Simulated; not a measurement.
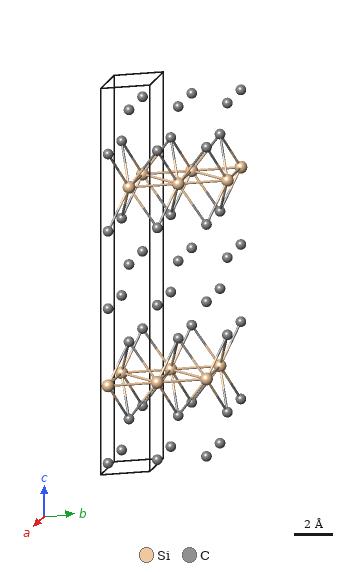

Solid SiC4 (a generated structure, set up in P6_3/mmc) (coarse preliminary run), before the relaxation. Style: ball-and-stick. Shown: the cell of the calculation, repeated 2 × 3 × 1 with one cell outlined, slightly off an axis.

Computed with an electronic-structure code, DFT PBE, scalar-relativistic, plane waves, PAW.

The input:
```yaml
crystal:
  lattice:
    - [2.68926402, 0.0, 0.0]
    - [-1.34463201, 2.32897096, 0.0]
    - [0.0, 0.0, 21.21992818]
  atoms:
    - { symbol: Si, position: [0.33333333, 0.66666667, 0.75] }
    - { symbol: Si, position: [0.66666667, 0.33333333, 0.25] }
    - { symbol: C, position: [0.33333333, 0.66666667, 0.95] }
    - { symbol: C, position: [0.33333333, 0.66666667, 0.15] }
    - { symbol: C, position: [0.33333333, 0.66666667, 0.35] }
    - { symbol: C, position: [0.33333333, 0.66666667, 0.55] }
    - { symbol: C, position: [0.66666667, 0.33333333, 0.65] }
    - { symbol: C, position: [0.66666667, 0.33333333, 0.85] }
    - { symbol: C, position: [0.66666667, 0.33333333, 0.05] }
    - { symbol: C, position: [0.66666667, 0.33333333, 0.45] }
basis:
  ecutwfc: 420
kpoints:
  mp_grid: { grid: [6, 6, 1] }
hamiltonian:
  xc: pbe
scf:
  occupations: { method: gaussian, width: 0.1 }
  lower_state_search: "off"
output:
  forces: true
  stress: true
  eigenvalues: true
relax:
  adjacent_minimum: "off"
  f_tol: 0.04
  max_steps: 70
  cell: { stress_tol: 0.4 }
```

Command:
```bash
dft run input.yaml --threads 1 --pin off --max-ram 2560MiB --backend cpu --events-out ev --progress --plain --runs-dir out
```

Q: Where does the relaxation end?

A: The largest moves relative to the cell, 1.76 Å, are those of C4, C5, C7 and C8. C7 goes along −c. Si stays in place. The volume changes by −4.8 %, with a = b 2.689 → 2.471 Å (−8.1 %), c 21.220 → 23.928 Å (+12.8 %). Near-neighbour distances that change, for instance: Si1–C7 2.629 → 4.394 Å, C3–C8 2.629 → 1.426 Å, Si1–Si1 2.689 → 2.471 Å. New near contacts form: C3–C8 (2.63 → 1.43 Å), C4–C9 (2.63 → 1.43 Å), C5–C10 (2.63 → 1.43 Å), C6–C7 (2.63 → 1.43 Å). The space group stays P6_3/mmc (No. 194). The energy falls by 4160 meV per atom in 21 accepted moves (23 points after the start). Largest force component: 0.065 eV/Å at the start, 0.0023 eV/Å at the end. Pressure: −24.64 GPa at the start and 0.16 GPa at the end. The SCF was repeated twice at an unchanged geometry on a basis and grid sized afresh for the cell, which shifted the energy by 1.6 meV per atom at most. Cost: 72 s on 1 thread of Intel(R) Xeon(R) Processor @ 2.70GHz, on a shared host, peak memory 0.39 GiB.

Final geometry:

```
CELL_PARAMETERS angstrom
2.47071 0.00000 0.00000
-1.23536 2.13970 0.00000
0.00000 0.00000 23.92815
ATOMIC_POSITIONS crystal
Si 0.33333 0.66667 0.75000
Si 0.66667 0.33333 0.25000
C 0.33333 0.66667 0.92366
C 0.33333 0.66667 0.07633
C 0.33333 0.66667 0.42367
C 0.33333 0.66667 0.57634
C 0.66667 0.33333 0.57633
C 0.66667 0.33333 0.92367
C 0.66667 0.33333 0.07634
C 0.66667 0.33333 0.42366
```

After the run, drawn alike:

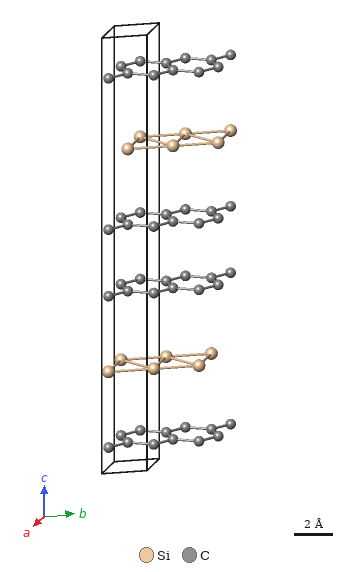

Limits of the set-up: the k-point mesh may be coarse for a cell with partly filled bands.
